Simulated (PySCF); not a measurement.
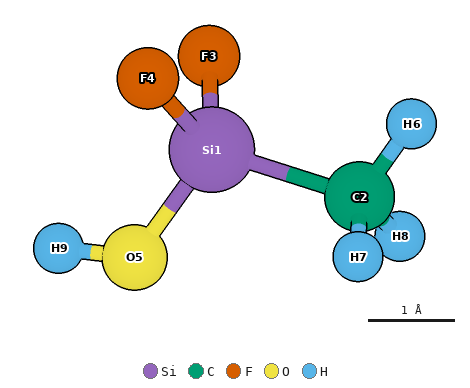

*The starting structure (ball-and-stick view, seen at a tilt; atoms are numbered from 1 in the order of the input).*

# Geometry relaxation, with input and output: CH4F2OSi

- system: CH4F2OSi, SMILES C[Si](O)(F)F
- method: PBE0-D3(BJ)/def2-SVP geometry optimisation, gas phase (PySCF 2.14.0)

**The input**
```
{"job": {"xc": "PBE0", "basis": "def2-SVP", "d3": "d3bj", "grid": 2, "kind": "geom", "shake": 0.01}, "charge": 0, "multiplicity": 1}
Si     0.439446     0.361097    -0.241355
C     -0.857153    -0.406595     0.879726
F      1.801829     0.660980     0.471576
F      0.064018     1.877961    -0.699979
O      0.649525    -0.534313    -1.553203
H     -1.032790     0.221483     1.754481
H     -1.790105    -0.539324     0.371531
H     -0.503402    -1.371391     1.219576
H      1.272880    -0.293045    -2.210901
```

The first line tells a small driver script what to run in PySCF; the rest is the geometry in Å.

Launch command:
```bash
OMP_NUM_THREADS=1 python <driver script> task.json out
```

**What the program printed**
```
step   0  E = -604.32953412  max force = 0.043491
step   1  E = -604.33520168  max force = 0.010957
step   2  E = -604.33577121  max force = 0.003000
step   3  E = -604.33582806  max force = 0.000684
step   4  E = -604.33583460  max force = 0.000501
step   5  E = -604.33583960  max force = 0.000359
optimisation converged
```

**Trajectory as extended XYZ (Å, eV, eV/Å), 6 frames, from step=0 to step=5**
```
9
Properties=species:S:1:pos:R:3:forces:R:3 step=0 energy=-16444.64424
Si    0.4395    0.3611   -0.2414   -2.2364   0.9114   0.2217
C    -0.8571   -0.4066    0.8797    1.3732   0.8349  -0.3036
F     1.8018    0.6610    0.4716    1.7931  -0.1114   1.1328
F     0.0640    1.8780   -0.7000   -0.3727  -0.2706   0.0185
O     0.6495   -0.5343   -1.5532   -0.7474  -1.2105   0.0325
H    -1.0328    0.2215    1.7545    0.0101   0.2080   0.2331
H    -1.7901   -0.5393    0.3715   -0.8737  -0.1347  -0.5968
H    -0.5034   -1.3714    1.2196    0.1673  -0.5936   0.2051
H     1.2729   -0.2930   -2.2109    0.8862   0.3665  -0.9432
9
Properties=species:S:1:pos:R:3:forces:R:3 step=1 energy=-16444.79846
Si    0.4102    0.3583   -0.2636    0.0406  -0.5634   0.3876
C    -0.7288   -0.4584    0.9275   -0.1961   0.0129  -0.1390
F     1.8402    0.5607    0.4629    0.0255   0.2576  -0.1343
F    -0.1184    1.8163   -0.6927    0.0726   0.1824  -0.0136
O     0.6156   -0.5815   -1.5866    0.0300   0.0436  -0.1571
H    -0.8855    0.1666    1.8193    0.0222   0.0216  -0.0207
H    -1.7085   -0.6389    0.4568    0.0222   0.0057   0.0564
H    -0.3263   -1.4298    1.2537    0.0456   0.0522  -0.0431
H     1.2427   -0.3074   -2.2643   -0.0627  -0.0127   0.0638
9
Properties=species:S:1:pos:R:3:forces:R:3 step=2 energy=-16444.81396
Si    0.4162    0.3388   -0.2546    0.0392  -0.1542   0.0880
C    -0.7358   -0.4612    0.9300   -0.0617  -0.0124  -0.0619
F     1.8529    0.5903    0.4424   -0.0103   0.0542  -0.0445
F    -0.1038    1.8030   -0.6854   -0.0019   0.1213  -0.0056
O     0.6137   -0.5870   -1.5899   -0.0195  -0.0413  -0.0031
H    -0.8868    0.1726    1.8162    0.0253   0.0103  -0.0027
H    -1.7166   -0.6412    0.4641    0.0261   0.0101   0.0012
H    -0.3305   -1.4291    1.2588    0.0090  -0.0050   0.0138
H     1.2317   -0.3004   -2.2686   -0.0063   0.0171   0.0148
9
Properties=species:S:1:pos:R:3:forces:R:3 step=3 energy=-16444.81550
Si    0.4177    0.3339   -0.2526    0.0177   0.0134  -0.0032
C    -0.7356   -0.4618    0.9305   -0.0059  -0.0173   0.0013
F     1.8583    0.5993    0.4300   -0.0008  -0.0012  -0.0085
F    -0.0987    1.8035   -0.6814   -0.0025   0.0158   0.0052
O     0.6069   -0.5943   -1.5874   -0.0183  -0.0352   0.0077
H    -0.8810    0.1767    1.8141    0.0046   0.0017   0.0049
H    -1.7158   -0.6386    0.4642    0.0036   0.0066  -0.0074
H    -0.3320   -1.4297    1.2627   -0.0051   0.0025   0.0079
H     1.2212   -0.3032   -2.2673    0.0066   0.0138  -0.0079
9
Properties=species:S:1:pos:R:3:forces:R:3 step=4 energy=-16444.81568
Si    0.4188    0.3329   -0.2531    0.0010   0.0258  -0.0034
C    -0.7341   -0.4607    0.9322    0.0094  -0.0026   0.0082
F     1.8621    0.5992    0.4232    0.0010  -0.0086  -0.0027
F    -0.0967    1.8040   -0.6805    0.0014  -0.0095   0.0045
O     0.6019   -0.5984   -1.5869   -0.0071  -0.0158  -0.0003
H    -0.8773    0.1792    1.8153   -0.0011  -0.0001   0.0015
H    -1.7144   -0.6350    0.4653   -0.0011   0.0043  -0.0039
H    -0.3330   -1.4290    1.2661   -0.0040   0.0013   0.0017
H     1.2140   -0.3062   -2.2686    0.0004   0.0053  -0.0055
9
Properties=species:S:1:pos:R:3:forces:R:3 step=5 energy=-16444.81582
Si    0.4204    0.3312   -0.2544   -0.0096   0.0153  -0.0016
C    -0.7310   -0.4575    0.9359    0.0143   0.0100   0.0101
F     1.8683    0.5952    0.4124    0.0020  -0.0103   0.0019
F    -0.0934    1.8037   -0.6803    0.0048  -0.0185   0.0006
O     0.5928   -0.6045   -1.5870    0.0050   0.0090  -0.0070
H    -0.8708    0.1842    1.8183   -0.0037  -0.0002  -0.0015
H    -1.7120   -0.6277    0.4690   -0.0037   0.0007   0.0021
H    -0.3340   -1.4269    1.2713   -0.0012  -0.0009  -0.0040
H     1.2010   -0.3118   -2.2724   -0.0078  -0.0050  -0.0006
```

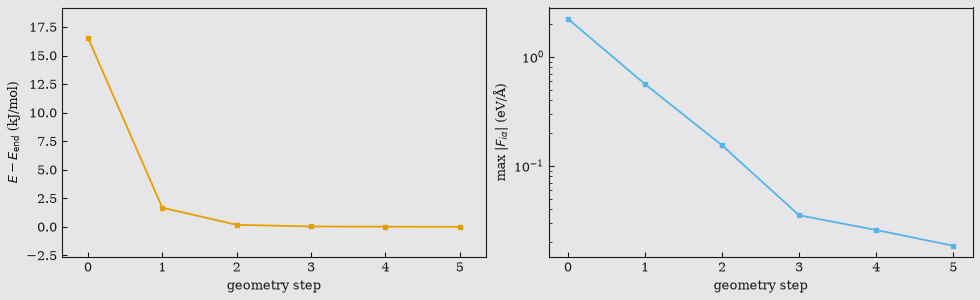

*Progress of the relaxation, step by step (steps are counted from 0).*

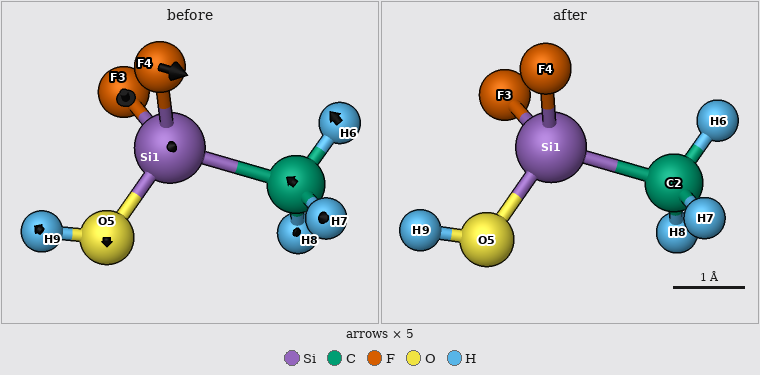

*Before (left) and after (right) the relaxation, at one scale (ball-and-stick view, seen at a tilt). The black arrows give the displacements, magnified 5 times.*

The atom that moves furthest after the best rigid fit is F4 (0.094 Å). Largest moves by element: F 0.094 Å, H 0.045 Å, C 0.035 Å, Si 0.029 Å, O 0.029 Å. Among the contacts that change: Si1–F3 1.567 → 1.616 Å, Si1–C2 1.878 → 1.834 Å, Si1–O5 1.602 → 1.637 Å, C2–H7 1.071 → 1.100 Å. Among the angles that change: F3–Si1–F4 98.6° → 104.2°, Si1–O5–H9 121.2° → 118.2°, C2–Si1–F3 114.0° → 111.4°. After 5 geometry steps the energy has fallen by 16.6 kJ/mol. The largest force component goes from 2.2 to 0.018 eV/Å. (Atoms are counted from 1 in the order of the input.)

**Results in brief**

```tsv
quantity	value
outcome	converged
total energy	−604.335840 hartree
dipole moment	1.18 D
point group	Cs
hardware	1 CPU thread, shared host
wall time	23 s
peak memory	0.49 GiB
```

Hardware: one thread of Arm Neoverse V1. The machine was shared with other jobs.
